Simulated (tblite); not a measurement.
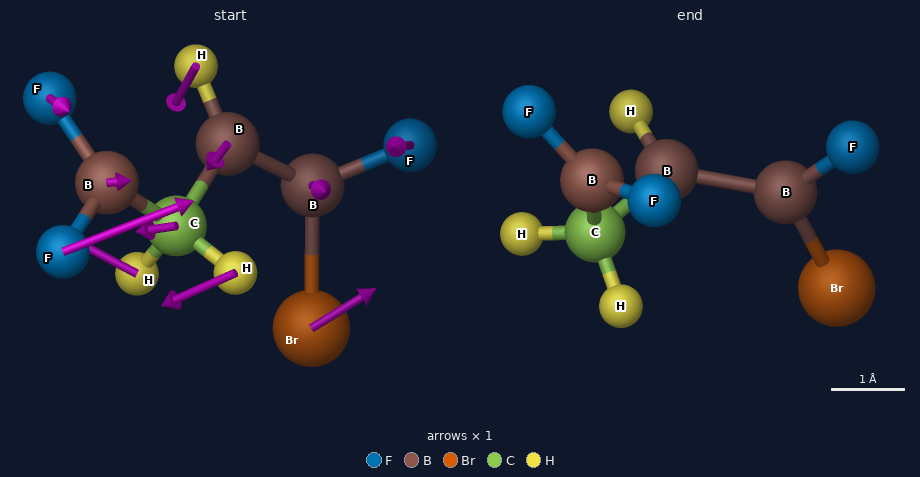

The structure of CH$_{3}$B$_{3}$BrF$_{3}$ before (left) and after (right) a relaxation, at one scale. The purple arrows give the displacements, at their true length.

The picture is a ball-and-stick view, seen from a free direction.

Method: GFN2-xTB geometry optimisation, gas phase (tblite). 

Q: Describe what moved and what it gained.

A: The atom that moves furthest after the best rigid fit is an F atom (1.94 Å). By element the largest moves are F 1.94 Å, H 1.27 Å, Br 1.06 Å, C 0.67 Å, B 0.67 Å. Among the contacts that change: B–F 1.459 → 1.319 Å, B–Br 2.025 → 1.899 Å, B–F 1.434 → 1.315 Å, C–H 1.127 → 1.088 Å. Among the angles between lasting bonds that change: F–B–B 117.1° → 126.5°, B–B–C 114.6° → 122.1°, B–C–H 104.7° → 111.7°. Among other motions, groups turn about B–C by about 80°. Over 131 geometry steps the energy falls by 1.659 eV.

The GFN2-xTB geometry optimisation behind this (11 atoms in its input) took 1.3 s of wall time on one thread of Arm Neoverse N1, with a peak memory of 0.18 GiB. The host was shared, so the time is rough.
